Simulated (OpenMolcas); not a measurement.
# A workflow on PH (SMILES [PH])

Aim: a series of 9 runs (ROHF/6-31G*, CASSCF(6,5)/6-31G*, CASPT2(6,5)/6-31G*, CASPT2[IPEA 0](6,5)/6-31G*, SC-NEVPT2(6,5)/6-31G*, PC-NEVPT2(6,5)/6-31G*, MC-PDFT[tPBE](6,5)/6-31G*, MRCI(6,5)/6-31G*, and more) of PH. 

Program for the calculation: OpenMolcas 26.06.

## Step 1: The structure to begin with

PH has 2 atoms, charge 0, and is taken as a triplet. SMILES: `[PH]`. The P1–H2 distance was set to 2.099 Å, away from the relaxed value.

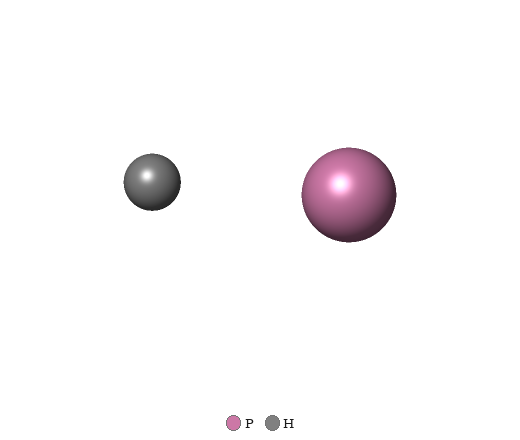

Viewed from a chosen angle; phosphorus pink, hydrogen grey.

## Step 2: The energy at ROHF/6-31G(d) (spherical functions) (run 1)

Contents of step1.inp:

```
&GATEWAY
  BASLIB=$CurrDir
  COORD
  2
  angstrom
  P        0.000000       0.000000      -0.699530
  H        0.000000       0.000000       1.399070
  BASIS=6-31Gs
  GROUP=NoSym

&SEWARD

&SCF
  UHF
  SPIN=3
  PRORBITALS=1 1

&RASSCF
  FILEORB=$Project.UnaOrb
  SPIN=3
  NACTEL=2 0 0
  INACTIVE=7
  RAS2=2
  OUTORBITALS=Canonical
  ORBLISTING=Nothing
```

The basis set 6-31G* is read from a file made from the Basis Set Exchange's data (not shown).

On the command line:

```console
$ export MOLCAS_MEM=1860
$ pymolcas step1.inp > step1.log
```

Output:

```text
--- Start Module: gateway ---
[...]
--- Stop Module: gateway /rc=_RC_ALL_IS_WELL_ ---
[...]
      Basis functions           20
[...]
--- Start Module: scf ---
[...]
       Convergence after  31 Iterations
[...]
::    Total SCF energy                               -341.2023014265
[...]
      Total spin, S                                     1.1669855166
[...]
--- Stop Module: scf /rc=_RC_ALL_IS_WELL_ ---
[...]
--- Start Module: rasscf ---
[...]
      Number of active orbitals                  2
[...]
      Spin quantum number                      1.0
[...]
      Active orbitals                            2
[...]
      Number of CSFs                             1
[...]
      Number of root(s) required                 1
[...]
      Convergence after  9 iterations
[...]
      printout of CI-coefficients larger than  0.05 for root  1
      energy=    -341.179930
      conf/sym  11     Coeff  Weight
             1  uu   1.00000 1.00000
      Natural orbitals and occupation numbers for root  1
      sym 1:   1.000000   1.000000
      ************************************************************************************************************************
      *                                                    Final results                                                     *
[...]
::    RASSCF root number  1 Total energy:   -341.17993040
[...]
      Total electronic charge=   16.000000
      Total            charge=   -0.000000
[...]
      Dipole Moment (debye):
      Origin of the operator (angstrom)=    0.0000    0.0000   -0.6334
                   X= -3.0541E-13               Y=  4.0728E-13               Z= -7.0355E-01           Total=  7.0355E-01
      Quadrupole Moment (debye*angstrom):
[...]
--- Stop Module: rasscf /rc=_RC_ALL_IS_WELL_ ---
[...]
```

Wall time 5.4 s (1 thread of Intel Xeon Platinum 8259CL at 2.50GHz (Skylake/Cascade Lake), shared host); peak memory 0.37 GiB.

## Step 3: A single-point energy at CASSCF(6,5)/6-31G(d) (spherical functions) (run 2)

Contents of step2.inp:

```
&GATEWAY
BasLib = $CurrDir
Coord
2
angstrom
P        0.000000       0.000000      -0.699530
H        0.000000       0.000000       1.399070
Basis = 6-31Gs
Group = NoSym
&SEWARD
&RASSCF
FileOrb = $CurrDir/step1.RasOrb
Spin = 3
Nactel = 6 0 0
Inactive = 5
Ras2 = 5
OrbListing = Nothing
```

The basis set 6-31G* is read from a file made from the Basis Set Exchange's data (not shown).

On the command line:

```console
$ export MOLCAS_MEM=1860
$ pymolcas step2.inp > step2.log
```

Output:

```text
--- Start Module: gateway ---
[...]
--- Stop Module: gateway /rc=_RC_ALL_IS_WELL_ ---
--- Start Module: seward ---
[...]
      Basis functions           20
--- Stop Module: seward /rc=_RC_ALL_IS_WELL_ ---
[...]
--- Start Module: rasscf ---
[...]
      Number of active orbitals                  5
[...]
      Spin quantum number                      1.0
[...]
      Active orbitals                            5
[...]
      Number of CSFs                            45
[...]
      Number of root(s) required                 1
[...]
      Convergence after  9 iterations
[...]
      printout of CI-coefficients larger than  0.05 for root  1
      energy=    -341.226469
      conf/sym  11111     Coeff  Weight
             1  22uu0  -0.94339 0.88999
             8  2uduu  -0.12820 0.01644
            14  2uudu   0.07402 0.00548
            15  2uuud   0.10439 0.01090
            30  20uu2   0.27444 0.07532
      Natural orbitals and occupation numbers for root  1
      sym 1:   1.997366   1.816337   1.000000   1.000000   0.186297
      ************************************************************************************************************************
      *                                                    Final results                                                     *
[...]
::    RASSCF root number  1 Total energy:   -341.22646851
[...]
      Total electronic charge=   16.000000
      Total            charge=   -0.000000
[...]
      Dipole Moment (debye):
      Origin of the operator (angstrom)=    0.0000    0.0000   -0.6334
                   X= -3.2255E-13               Y=  2.1315E-13               Z= -2.5798E-01           Total=  2.5798E-01
      Quadrupole Moment (debye*angstrom):
[...]
--- Stop Module: rasscf /rc=_RC_ALL_IS_WELL_ ---
[...]
```

It took 3.3 s on 1 thread of Intel Xeon Platinum 8259CL at 2.50GHz (Skylake/Cascade Lake), shared host; peak memory 0.37 GiB.

Runs 3 to 8 aren't shown in full; the table further down has their settings and results.

## Step 4: The energy at MRACPF(6,5)/6-31G(d) (spherical functions) (run 9)

Contents of step9.input:

```
* HP MR-ACPF

&GATEWAY
 BasLib=$CurrDir
 Coord
 2
 angstrom
 P        0.000000       0.000000      -0.699530
 H        0.000000       0.000000       1.399070
 Basis=6-31Gs
 Group=NoSym

&SEWARD

&RASSCF
 FileOrb=$CurrDir/step2.RasOrb
 Spin=3
 Nactel=6 0 0
 Inactive=5
 Ras2=5
 OrbListing=Nothing

&MOTRA
 LumOrb
 Frozen=5

&GUGA
 Electrons=6
 Spin=3
 Inactive=0
 Active=5
 CIAll=1

&MRCI
 ACPF
```

The basis set 6-31G* is read from a file made from the Basis Set Exchange's data (not shown).

On the command line:

```console
$ export MOLCAS_MEM=1860
$ pymolcas step9.input > step9.log
```

Output:

```text
--- Start Module: gateway ---
[...]
--- Stop Module: gateway /rc=_RC_ALL_IS_WELL_ ---
[...]
      Basis functions           20
[...]
      Number of active orbitals                  5
[...]
      Spin quantum number                      1.0
[...]
      Active orbitals                            5
[...]
      Number of CSFs                            45
[...]
      Number of root(s) required                 1
[...]
      Convergence after  4 iterations
[...]
      printout of CI-coefficients larger than  0.05 for root  1
      energy=    -341.226469
      conf/sym  11111     Coeff  Weight
             1  22uu0  -0.94339 0.88999
             8  2uduu  -0.12820 0.01644
            14  2uudu   0.07402 0.00548
            15  2uuud   0.10439 0.01090
            30  20uu2   0.27444 0.07532
      Natural orbitals and occupation numbers for root  1
      sym 1:   1.997366   1.816337   1.000000   1.000000   0.186297
      ************************************************************************************************************************
      *                                                    Final results                                                     *
[...]
::    RASSCF root number  1 Total energy:   -341.22646851
[...]
      Dipole Moment (debye):
      Origin of the operator (angstrom)=    0.0000    0.0000   -0.6334
                   X= -4.2002E-13               Y=  1.9918E-13               Z= -2.5796E-01           Total=  2.5796E-01
      Quadrupole Moment (debye*angstrom):
[...]
      *** WARNING: Default frozen orbitals is overwritten by user input.
      *** Default values:   5
[...]
--- Start Module: guga ---
[...]
--- Stop Module: guga /rc=_RC_ALL_IS_WELL_ ---
--- Start Module: mrci ---
[...]
       USE THE DEFAULT ACPF G-VALUE GFAC=  0.33333333333333331
[...]
    MR ACPF CALCULATION.
[...]
            REFERENCE CI ENERGY:  -341.22646851
[...]
        ACPF CORRELATION ENERGY:    -0.07518145
                    ACPF ENERGY:  -341.30164996
[...]
      Total electronic charge=   16.000000
      Total            charge=   -0.000000
[...]
  ACPF State   1     Total energy:   -341.30164996
[...]
--- Stop Module: mrci /rc=_RC_ALL_IS_WELL_ ---
[...]
```

It took 3.6 s on 1 thread of Intel Xeon Platinum 8259CL at 2.50GHz (Skylake/Cascade Lake), shared host; peak memory 0.37 GiB.

## Step 5: Overview of the runs

| run | level | active rule | inactive | energy (Eh) | dipole moment (D) of the reference | wall time |
| --- | --- | --- | --- | --- | --- | --- |
| 1 | ROHF/6-31G* (spherical functions) | – | – | -341.179930 | 0.70 | 5.4 s |
| 2 | CASSCF(6,5)/6-31G* (spherical functions) | full valence | 5 | -341.226469 | 0.26 | 3.3 s |
| 3 | CASPT2(6,5)/6-31G* (spherical functions) | full valence | 5 | -341.284343 | 0.26 | 2.8 s |
| 4 | CASPT2[IPEA 0](6,5)/6-31G* (spherical functions) | full valence | 5 | -341.290614 | 0.26 | 3 s |
| 5 | SC-NEVPT2(6,5)/6-31G* (spherical functions) | full valence | 5 | -341.283883 | 0.26 | 2.7 s |
| 6 | PC-NEVPT2(6,5)/6-31G* (spherical functions) | full valence | 5 | -341.284293 | 0.26 | 2.8 s |
| 7 | MC-PDFT[tPBE](6,5)/6-31G* (spherical functions) | full valence | 5 | -341.623788 | 0.26 | 3.6 s |
| 8 | MRCI(6,5)/6-31G* (spherical functions) | full valence | 5 | -341.299403 | 0.26 | 2.9 s |
| 9 | MRACPF(6,5)/6-31G* (spherical functions) | full valence | 5 | -341.301650 | 0.26 | 3.6 s |

## Step 6: Results

```
                                                 quantity          value
                  run 9, MRACPF(6,5)/6-31G*: total energy  -341.30165 Eh
run 9, MRACPF(6,5)/6-31G*: dipole moment (CASSCF density)         0.26 D
```

In words: Below the ROHF energy at the same shape and in the same basis (6-31G*): CASSCF(6,5) -46.5 mEh; CASPT2(6,5) -104.4 mEh; CASPT2[IPEA 0](6,5) -110.7 mEh; SC-NEVPT2(6,5) -104.0 mEh; PC-NEVPT2(6,5) -104.4 mEh; MRCI(6,5) -119.5 mEh. Active-space methods hold only the correlation inside their space unless a perturbation or CI step follows. All runs together took 30 s, the longest 5.4 s.
